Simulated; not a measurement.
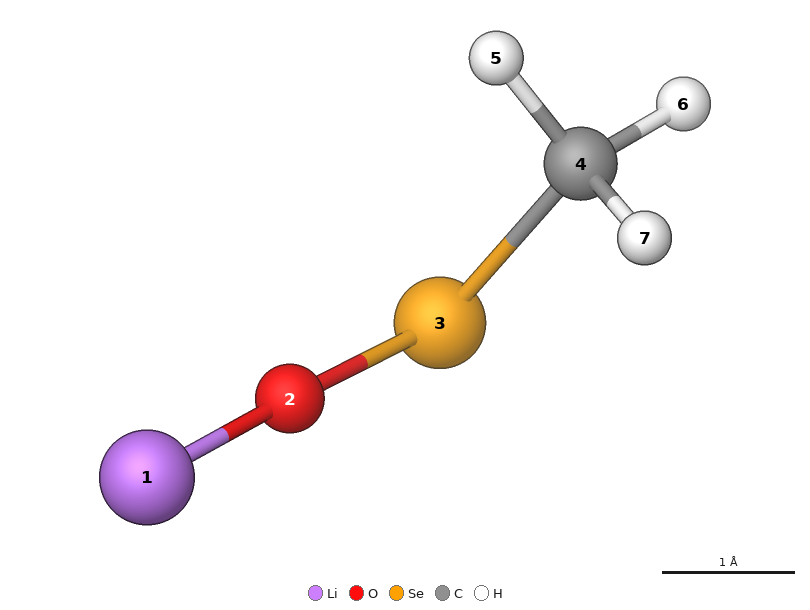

The view is orthographic, and the bar gives the scale. The geometry was computed by an optimisation with PBE-D4/def2-SVP. No frequency run is at hand to confirm it as a minimum.

Reconstruct the coordinates (Å) as seen: x to the right, y up, z towards the viewer, origin at the mean of the atomic positions.

```xyz
7
CH3LiOSe
Li  -2.44  -1.71   1.02
O   -1.36  -1.11   0.02
Se  -0.22  -0.54  -1.22
C    0.85   0.67  -0.11
H    0.21   1.47   0.32
H    1.63   1.12  -0.75
H    1.33   0.10   0.72
```

Cost: the run behind this (7 atoms in its input) took 18 s of wall time on 2 threads of Arm Neoverse V2. The host was shared, so the time is rough. The program was a development build.
